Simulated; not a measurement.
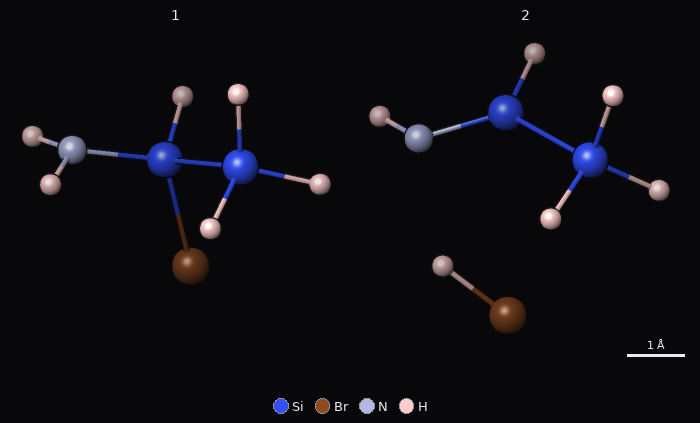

Two geometries of Si₂NH₆Br, drawn at one scale. One is the start of a relaxation, the other its converged end. A ball-and-stick model, seen from a free direction.

Computed with RKS PBE0-D4/def2-SVP. Settings: no spin polarisation; force threshold 0.03 eV/Å; at most 50 steps.

### Which geometry has the lower energy?

Structure 1 is the relaxed one. The run was meant to prepare an end point of a later path (reaction) calculation, from a guessed geometry; whether the relaxed structure still is that end point isn't judged here. After 27 geometry steps the energy has fallen by 308.5 kJ/mol. The largest force component goes from 0.89 to 0.019 eV/Å. An H atom moves most after the best rigid fit: 1.91 Å. By element the largest moves are H 1.91 Å, Br 1.48 Å, Si 0.89 Å, N 0.24 Å. Among the contacts that change: Br–H 1.482 → 3.713 Å, Br–Si 3.617 → 2.265 Å, H–N 2.310 → 1.014 Å, N–Si 1.615 → 1.720 Å. New bonds form, among them: Br–Si (3.62 → 2.26 Å), H–N (2.31 → 1.01 Å). Bonds break, among them: Br–H (1.48 → 3.71 Å). Bond angles that change, for instance: N–Si–H 124.1° → 107.4°, N–Si–Si 118.0° → 109.0°, Si–Si–H 107.5° → 110.9°.

Limits of the set-up: the start holds two separate molecules, 2.3 Å apart at their closest, whose relative position is a soft coordinate.

Cost: the PBE0-D4/def2-SVP relaxation behind this (10 atoms in its input) needed 52 s of wall time on 2 threads of Intel Xeon 6975P-C (Granite Rapids), with a peak memory of 0.29 GiB. The command was `dft run input.yaml --threads 2 --pin off --max-ram 3072MiB --backend cpu --events-out ev --progress --plain --runs-dir out`. The host was shared, so the time is rough. The program was a development build.
